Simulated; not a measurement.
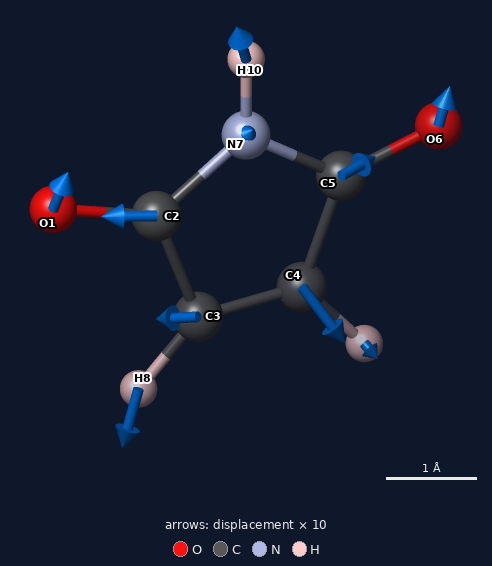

A relaxation of C$_{4}$H$_{3}$NO$_{2}$ (coarse preliminary run). The starting structure is drawn; blue arrows show the displacements, magnified 10 times. The two geometries are superimposed by the best rigid fit.

The picture is a ball-and-stick view, seen at a tilt.

The start comes from a force field.

Computed with RKS PBE-D4/def2-SVP. Settings: force threshold 0.03 eV/Å; at most 200 steps.

What did the optimiser do to the structure, and how much energy did it gain?

Answer. After 5 geometry steps the energy has fallen by 63.4 kJ/mol. The largest force component goes from 5.5 to 0.0072 eV/Å. The atom that moves furthest after the best rigid fit is a C atom (0.083 Å). By element the largest moves are C 0.083 Å, H 0.072 Å, O 0.057 Å, N 0.017 Å. Some distances before and after: C–C 1.279 → 1.349 Å, C–C 1.444 → 1.508 Å, C–H 1.159 → 1.097 Å, C–N 1.345 → 1.402 Å. Bond angles that change, for instance: O–C–C 124.6° → 128.4°, C–C–H 133.3° → 129.5°, C–C–C 106.0° → 108.9°.

A run of the calculation behind this (10 atoms in its input) took 8 s of wall time on 4 threads of Arm Neoverse V2. The command was `dft run in.yaml --threads 4 --pin off --events-out ev --progress --plain --max-ram 10444MiB`. The host was shared with other jobs. The program was a development build.
